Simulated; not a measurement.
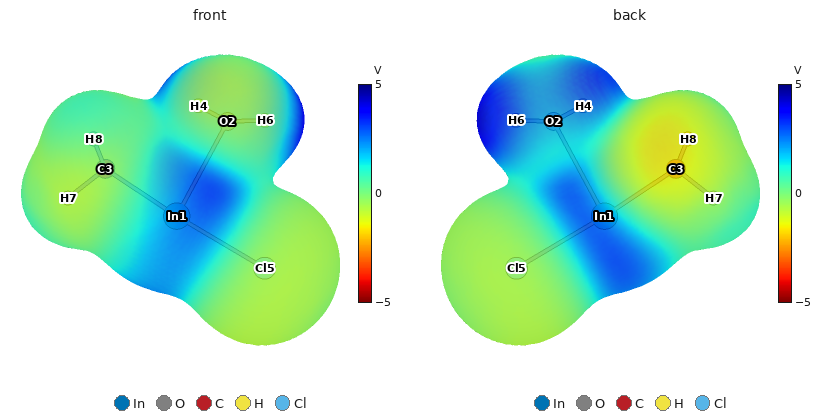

Figure. CH$_{4}$ClInO. The molecular electrostatic potential painted on the density surface at 0.004 e/bohr³, seen from the front and from behind; red is negative and blue positive.

The product side of a reaction path; geometry: PBE0-D4/def2-TZVP; core potentials replace the inner electrons of In.

The calculation used an electronic-structure code, RKS PBE0-D4/def2-TZVPP.

```tsv
atom	x (Å)	y (Å)	z (Å)
In	0.0993	0.9121	0.7126
O	-0.0177	-1.5169	0.5249
C	0.3259	0.8589	-1.3115
H	-0.2627	-1.4511	-0.4109
Cl	-1.0438	0.8981	2.7390
H	-0.7392	-1.9585	0.9836
H	0.3421	1.8733	-1.7234
H	1.2961	0.3839	-1.5143
```

### Describe the electrostatic potential map.

The most negative region (about −1.7 V, or −39 kcal/mol for a unit charge) lies over C3, the most positive (about +4.1 V, or +95 kcal/mol for a unit charge) over H6.

Time and hardware: a run of the PBE0-D4/def2-TZVPP calculation behind this (8 atoms in its input) took 2.7 s of wall time on 4 threads of Arm Neoverse V1. The host was shared, and the program was a development build.
